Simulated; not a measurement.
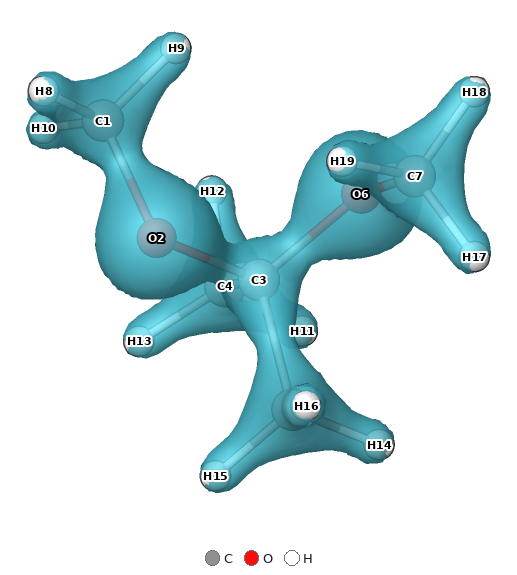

Figure 1: C5H12O2 (SMILES COC(C)(C)OC). Isosurface of the electron density at 1.5 e/Å³ (cyan), seen at a tilt.

Geometry: PBE0-D4/def2-TZVP.

All numbers below come from RKS PBE0-D4/def2-TZVPP.

```xyz
19

C     1.3060   -1.6112   -0.4333
O     0.9136   -0.6351    0.5018
C     0.1096    0.4111    0.0016
C     0.7511    1.1282   -1.1717
C    -0.0921    1.3438    1.1813
O    -1.1075   -0.0924   -0.5046
C    -1.9355   -0.7504    0.4242
H     1.6910   -2.4554    0.1393
H     0.4625   -1.9489   -1.0436
H     2.1008   -1.2481   -1.0948
H     0.1612    2.0078   -1.4309
H     0.7879    0.4798   -2.0475
H     1.7628    1.4429   -0.9116
H    -0.8125    2.1222    0.9255
H     0.8568    1.8113    1.4457
H    -0.4485    0.7935    2.0524
H    -2.4455   -0.0447    1.0898
H    -2.6886   -1.2868   -0.1538
H    -1.3732   -1.4676    1.0304
```

**Which contacts does the surface bridge?**

At this value the surface is in one piece. It bridges the sampled C–O (1.41 Å), C–C (1.52 Å) and C–H (1.09 Å) contacts, where the density stays above the isovalue. On the grid the lowest density along these lines, outside the cores, is 1.8 e/Å³ (C–O, 1.41 Å), 1.8 e/Å³ (C–C, 1.52 Å) and 1.9 e/Å³ (C–H, 1.09 Å).

Time and hardware: the PBE0-D4/def2-TZVPP single point behind this (19 atoms in its input) took 5.5 s of wall time on one NVIDIA H100 GPU, with 2 threads of AMD EPYC 7R13. The command was `dft run in.yaml --threads 2 --pin off --events-out ev --progress --plain --max-ram 32768MiB --backend cuda --devices 0, --max-vram 18GiB`. The host and GPU were shared with other jobs. The program was a development build.
